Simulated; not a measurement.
## Single-point calculation, with input and output: Be

Be (Fm-3m, 1 atom in the cell), computed with DFT, LDA, PAW with the program's default frozen-core files, scalar-relativistic, no spin polarisation.

Its volume is 0.60 times that of the source entry. It belongs to a series of runs on one base structure; here: volume scaled by 0.601, to set the pressure. Figures and captions count atoms from 1; the log counts them from 0 in places.

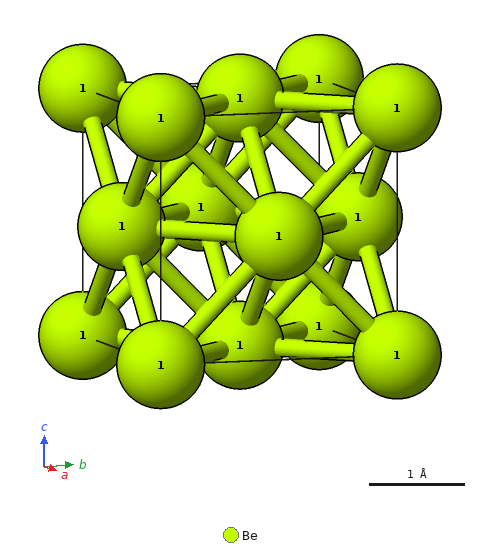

The structure (ball-and-stick view of the cell 4 times as large as that of the calculation, set on its symmetry axes, seen slightly off an axis; atoms are numbered from 1 in the order of the input). An atom can appear more than once, as a periodic image. Near neighbours in the periodic cell (some may lie outside the picture): Be has 12 Be at 1.85 Å.

**The input**
```yaml
crystal:
  lattice:
    - [0.0, 1.3109910766, 1.3109910766]
    - [1.3109910766, 0.0, 1.3109910766]
    - [1.3109910766, 1.3109910766, 0.0]
  atoms:
    - { symbol: Be, position: [0.0, 0.0, 0.0] }
kpoints:
  mp_grid: { grid: [25, 25, 25] }
scf:
  occupations: { method: fermi_dirac, width: 0.05 }
hamiltonian:
  xc: lda
  pseudopotentials: { kind: paw }
output:
  forces: true
  stress: true
  eigenvalues: true
```

Machine: 1 thread of Arm Neoverse V1, 24 GiB of memory available, shared host.

Launched with:
```bash
dft run input.yaml --threads 1 --pin off --max-ram 3584MiB --backend cpu --events-out ev --progress --plain --runs-dir out
```

**Output**
```
Engine: dft, aarch64-unknown-linux-gnu
Pseudopotentials: kind: paw
Pseudopotential: Be, paw, valence charge 2, recommended cutoff 420 eV (normal), Be.paw
Functional definition: SPW92
  exchange = slater_x
  correlation = pw_c
Crystal: 1 atoms, lattice volume = 4.506 Å³
Basis set: ecut = 420 eV, 89 PW (Γ)
Bands: 5, of which v1, the nominal top of the filled ones, is band 1 counted from 1 (0 counted from 0)
Symmetry: 48 space group operations
Space group: Fm-3m (ITA 225), of the structure as read, at distance tolerance 1.7e-5 Å
k-points: 455 of 15625
Non-local potential: Be, projectors of the file, l = 0: 2, l = 1: 2, l = 2: 1
PAW form: soft (Blöchl's): semilocal exchange-correlation on the pseudo side does not see the compensation charge
PAW frozen core: Be, regenerated for the run's functional, and the local potential with it (the file was generated under x = pbe(κ = 0.804, μ = 0.2195149727645171), c = pbe(β = 0.06672455060314922))
PAW one-centre angular grid: Be, 110 points (default); XC on 64 Gauss nodes
Initial density: superposition of atomic densities (neutral atoms: chi_scale 0, normalization atom), corrected by the library's trained network
Initial wavefunctions: pseudopotential atomic-orbital guess
Functional: x = slater, c = lda
SCF iter   1: F=—  HF=-87.156707 eV  |F-HF|=—  |Δ(HF+E_count)|=         —  Δρ=7.46e-3  dr2=1.12e-3  ethr=1.77e-3  ⟨swp⟩=3.5  Hψ=19578  notcnv=0
preconditioner: auto → none  [metal: Δε(μ)=0.092 eV  Ē_g=27.337 eV  σ=0.050 eV  W_gap=0.40  n_scr=0 (ndim 8)  ℏωp=24.7 eV  f_vac=0.000  D(μ)=0.06/eV (n_scr^D=0)]
SCF iter   2: F=—  HF=-87.156193 eV  |F-HF|=—  |Δ(HF+E_count)|=   5.14e-4  Δρ=3.69e-3  dr2=2.71e-4  ethr=5.59e-5  ⟨swp⟩=1.0  Hψ=5915  notcnv=0
SCF iter   3: F=—  HF=-87.156033 eV  |F-HF|=—  |Δ(HF+E_count)|=   1.60e-4  Δρ=2.53e-5  dr2=6.36e-9  ethr=1.35e-5  ⟨swp⟩=1.0  Hψ=2291  notcnv=0
SCF iter   4: F=—  HF=-87.156033 eV  |F-HF|=—  |Δ(HF+E_count)|=   2.49e-7  Δρ=3.85e-6  dr2=1.26e-10  ethr=3.18e-10  ⟨swp⟩=2.0  Hψ=2747  notcnv=0
iter 5 did not close the SCF: its close was put off for the readings that it lacked (scf_convergence_deferred on its scf_iter line)
SCF iter   5: F=-87.156033 eV  HF=-87.156033 eV  |F-HF|=2.84e-14  |Δ(HF+E_count)|=  5.07e-11  Δρ=1.84e-7  dr2=5.59e-13  ethr=6.30e-12  ⟨swp⟩=1.1  Hψ=2331  notcnv=0
SCF iter   6: F=-87.156033 eV  HF=-87.156033 eV  |F-HF|=4.26e-14  |Δ(HF+E_count)|=  2.84e-14  Δρ=3.97e-9  dr2=2.21e-16  ethr=1.00e-12  ⟨swp⟩=1.1  Hψ=5780  notcnv=0
SCF 1 converged in 6 iterations: F = -87.156033 eV  dr2 = 2.21e-16
  greatest PAW one-centre occupation: 0.523 electrons in one spin orbital (limit 2), on the Be atom at site 0 (counted from 0), in its partial waves of l = 0
SCF converged after 6 iterations
Free energy (F): -87.156033 eV
Harris-Foulkes:  -87.156033 eV  (|F-HF|=4.26e-14)
Internal energy: -87.155550 eV  (E = F + TS)
E sigma→0 (E₀):  -87.155792 eV
Entropy (-TS):   -0.000482 eV (-0.482 meV/atom)
Fermi energy:    14.951117 eV
--- Per-component energies (eV) ---
  E_band       = 14.930853
  E_kinetic    = 30.557371
  E_local      = 4.648439  (includes V_loc(G=0)·N_el)
  E_nonlocal   = 6.596649
  E_hartree    = 0.065613
  E_xc         = -22.713513
  E_vxc        = -24.642929  (∫ρ·V_xc dr)
  E_paw        = -55.981252  (= ΣΔE_a)
  E_vpaw       = -2.359902  (= ΣTr[D̂ρ^β])
  E_aug_tail   = -0.000001  (compensation charges beyond the density's cutoff)
  E_ewald      = -50.359144
  E_core_change = 0.030287  (= ΣΔE_core)
  E_smearing   = -0.000482  (= −TS)
  E_closure    = -0.000000  (closes the sum)
  Σ components = -87.156033   (vs F -87.156033, Δ=0.00e0)
--- Forces (eV/Å), atoms counted from 1 ---
  atom   1  Be     0.00000000    -0.00000000     0.00000000
  max |Σ_I F_I| component: 1.67e-33 eV/Å
--- Stress (GPa, compression-positive) ---
      155.895638       0.000000       0.000000
       -0.000000     155.895638       0.000000
        0.000000       0.000000     155.895638
  P = ⅓ Tr σ = 155.8956 GPa (1558.956 kbar)
--- Band table (eV; the first three rows and the last of 455) ---
  k-point 0: bands = ["0.1492", "44.7181", "44.7181", "44.7181", "56.4329"]
  k-point 1: bands = ["0.2060", "43.9771", "44.5506", "44.5506", "55.3069"]
  k-point 2: bands = ["0.3764", "41.9469", "44.1016", "44.1016", "54.4477"]
  k-point 454: bands = ["15.4031", "16.6660", "19.4486", "34.5223", "52.5329"]
```

**Key numbers**

- outcome: converged
- space group (tolerance 0.01 Å): Fm-3m (225)
- electrons treated: 2
- free energy: −87.1560 eV
- Fermi energy: 14.951 eV
- pressure: 155.90 GPa
- largest force (length of the vector): under 0.001 eV/Å
- wall time: 1.5 s
- peak memory: 0.25 GiB

The cell is under a pressure of 156 GPa at this level, so it is not at its equilibrium volume.
